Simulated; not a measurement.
| atom | x (Å) | y (Å) | z (Å) |
| --- | --- | --- | --- |
| H | -0.8872 | 2.1039 | -0.5374 |
| C | 1.2284 | 0.6150 | -0.7321 |
| C | 0.0610 | 0.3427 | -0.1347 |
| Si | -0.1890 | -1.3346 | 0.6611 |
| N | -0.9577 | 1.2693 | 0.0258 |
| H | 1.4331 | 1.5836 | -1.1828 |
| H | 2.0181 | -0.1226 | -0.7716 |
| H | -0.2459 | -1.2189 | 2.1427 |
| H | -1.4883 | -1.9111 | 0.2109 |
| H | 0.9229 | -2.2318 | 0.2643 |
| H | -1.8955 | 0.9045 | 0.0538 |

The product side of a reaction path; geometry: PBE0-D4/def2-TZVP.

Theory: RKS PBE0-D4/def2-TZVPP.

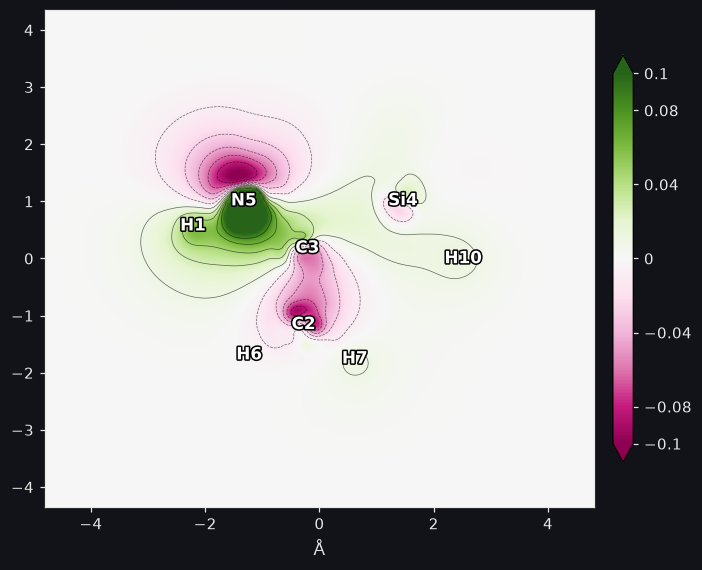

C2H7NSi. The HOMO on the plane of atoms C3, C2 and H6 (values in Å⁻³ᐟ²; the overall sign is arbitrary).

Question: What is the character of this orbital?

Answer: Its weight (Hirshfeld) is mainly on C2 (about 35 %), N5 (about 30 %) and C3 (about 20 %). Its energy is −6.25 eV.

Timing: a run of the PBE0-D4/def2-TZVPP calculation behind this (11 atoms in its input) took 3.1 s on 4 threads of Arm Neoverse V1. Command: `dft run in.yaml --threads 4 --pin off --events-out ev --progress --plain --max-ram 9574MiB`. The host was shared, and the program was a development build.
